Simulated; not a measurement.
# Cl-SiSi-Cl chair monolayer: electron bands in an electric field

Cl-SiSi-Cl chair monolayer; a = 3.894 Å in the plane. Calculated with the PBE functional (a plane-wave cutoff of 420 eV and 18 × 18 × 1 k-points). The field stands at right angles to the layer. Each panel has its zero at its own valence-band top.

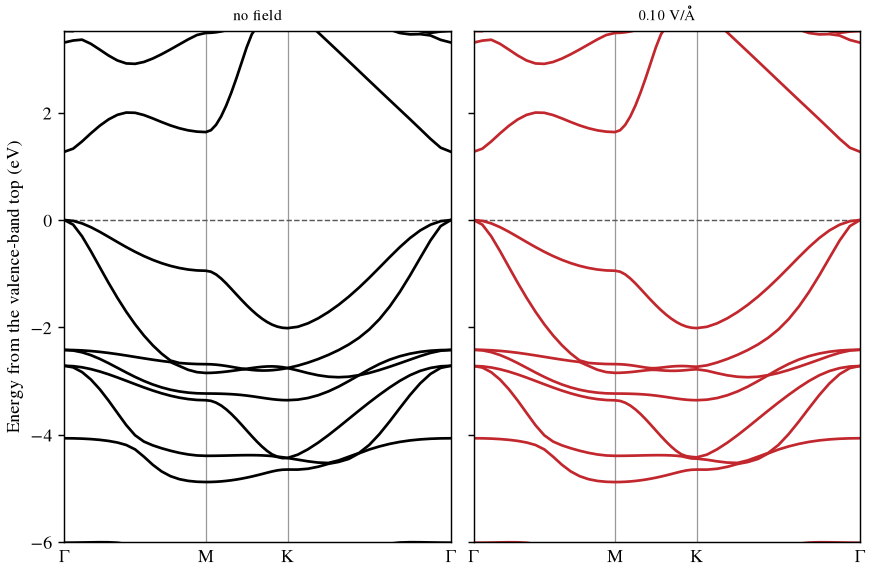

```
   field  gap on the path (eV)  smallest vertical gap (eV)  valence top  conduction bottom
no field                  1.27                        1.27            Γ                  Γ
0.10 V/Å                  1.27                        1.27            Γ                  Γ
```

The gap on this path changes by less than 0.01 eV. Gaps from PBE tend to fall short of measured ones, often by a third or more.

What the underlying runs cost (PBE-D3(BJ), SiCl, 4 atoms, k-mesh 18×18×1, cutoff 420 eV), all on 2 threads of Intel Xeon Platinum 8259CL at 2.50GHz (Skylake/Cascade Lake), shared host:

| run | wall time |
| --- | --- |
| SCF, bands and DOS | 13 s |
| SCF and bands | 14 s |
